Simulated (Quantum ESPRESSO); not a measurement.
# MoSO: electron bands

A single layer of MoSO with a hexagonal cell, 2.8 Å from its lowest to its highest nuclei; a = 3.000 Å in the plane. These bands were calculated in Quantum ESPRESSO with the PBE functional (a plane-wave cutoff of 980 eV). Dots are the computed points. Zero is the top of the valence band.

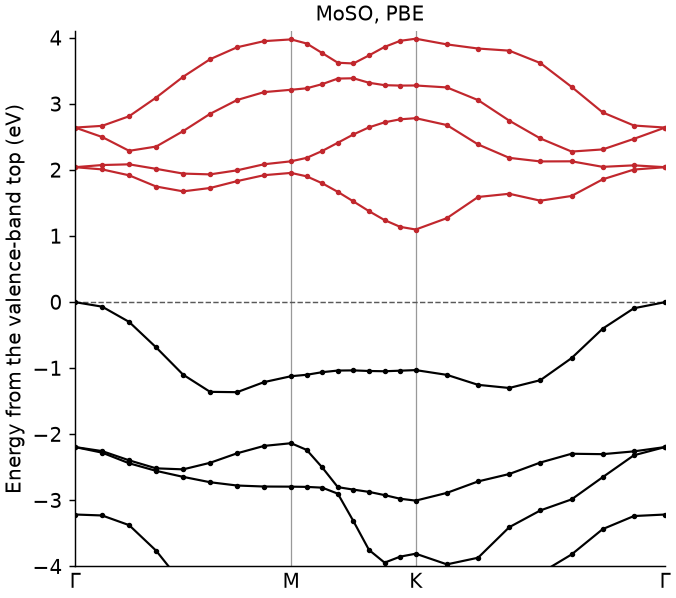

**Where on the path does the valence band peak?** At Γ.

**Where does the lowest empty state lie?** At K.

**Is the gap on this path direct, and how large is it?** Indirect, 1.10 eV; the smallest vertical gap is 2.04 eV.

PBE as a rule gives too small a gap, so the measured one is probably larger. Spin–orbit coupling isn't included.

Measured cost of this study's runs, whether or not they are used above (Quantum ESPRESSO's pw.x, PBE, MoSO, 3 atoms, cutoff 72 Ry), all on 4 MPI ranks of Arm Neoverse V1, shared host:

| run | k-mesh | wall time |
| --- | --- | --- |
| SCF | 12×12×1 | 14 s |
| bands at fixed density | – | 6.5 s |

Each time is that of one step. Some steps read the files of earlier runs, which need not all be listed here.

[This study's Quantum ESPRESSO runs used version 7.5.]
